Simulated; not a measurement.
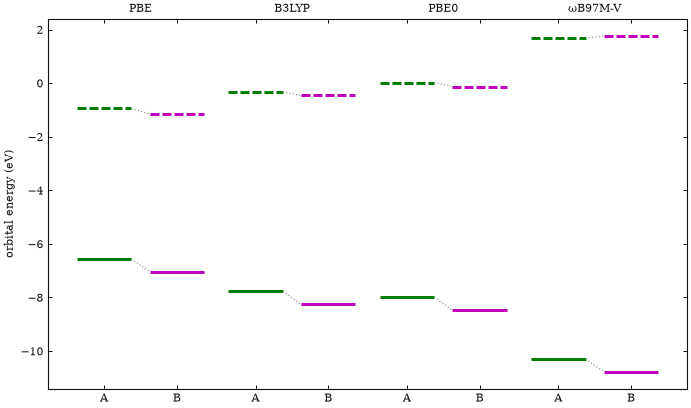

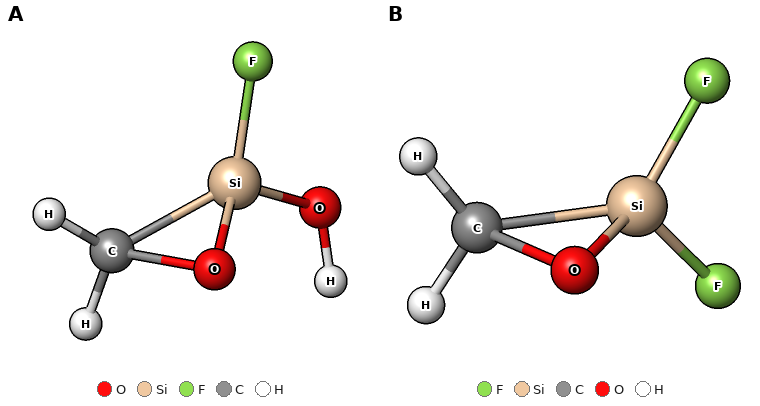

One change: A, CH₃FO₂Si (SMILES O[Si@@]1(F)CO1), becomes B, CH₂F₂OSi (SMILES F[Si]1(F)CO1). OH on Si is replaced by F. HOMO (solid) and LUMO (dashed) computed in def2-TZVPP at PBE0-D4/def2-TZVP geometries, both minima by their frequencies, gas phase. Empty levels above zero depend strongly on the basis.

> What does the change do to HOMO and LUMO?

PBE: the HOMO falls by 0.48 eV, the LUMO falls by 0.21 eV, and the separation goes from 5.61 to 5.87 eV. B3LYP: the HOMO falls by 0.48 eV, the LUMO falls by 0.12 eV, and the separation goes from 7.43 to 7.79 eV. PBE0: the HOMO falls by 0.49 eV, the LUMO falls by 0.15 eV, and the separation goes from 8.01 to 8.35 eV. ωB97M-V: the HOMO falls by 0.48 eV, the LUMO rises by 0.08 eV, and the separation goes from 11.97 to 12.54 eV.

> Do the functionals agree on the effect?

Not on every direction; the HOMO shift lies between −0.49 and −0.48 eV and the LUMO shift between −0.21 and 0.08 eV, while the separations themselves differ by up to 6.7 eV between functionals.
